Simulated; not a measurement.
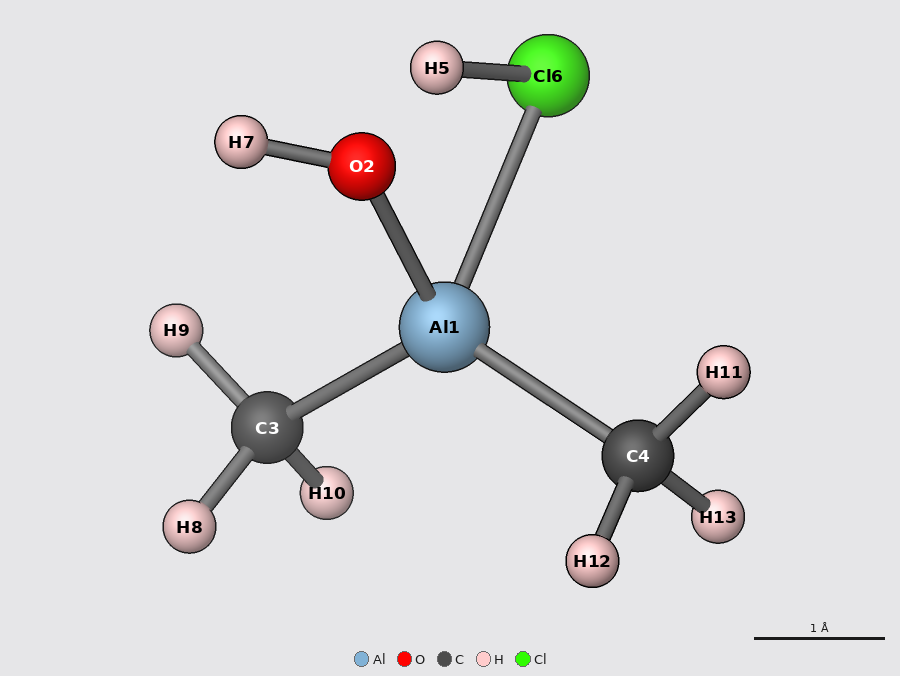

The picture comes from a calculation with the program.

The view is orthographic, and the bar gives the scale. Geometry: start.

Give an XYZ file in the frame of the picture: x to the right, y up, z towards the viewer, origin at the mean of the atomic positions.

```xyz
13
C2H8AlClO
Al   0.07   0.12   0.02
O   -0.57   1.36   1.11
C   -1.30  -0.65  -1.15
C    1.56  -0.87   0.78
H    0.01   2.13   0.27
Cl   0.87   2.07  -0.94
H   -1.50   1.55   1.27
H   -1.90  -1.42  -0.62
H   -2.00   0.10  -1.55
H   -0.84  -1.16  -2.01
H    2.22  -0.22   1.38
H    1.21  -1.68   1.44
H    2.18  -1.34   0.00
```

Time and hardware: the PBE0-D4/def2-SVP run behind this (13 atoms in its input) took 54 s (wall time) on 8 threads of Arm Neoverse V2. The host was shared, so the time is rough. The program was a development build.
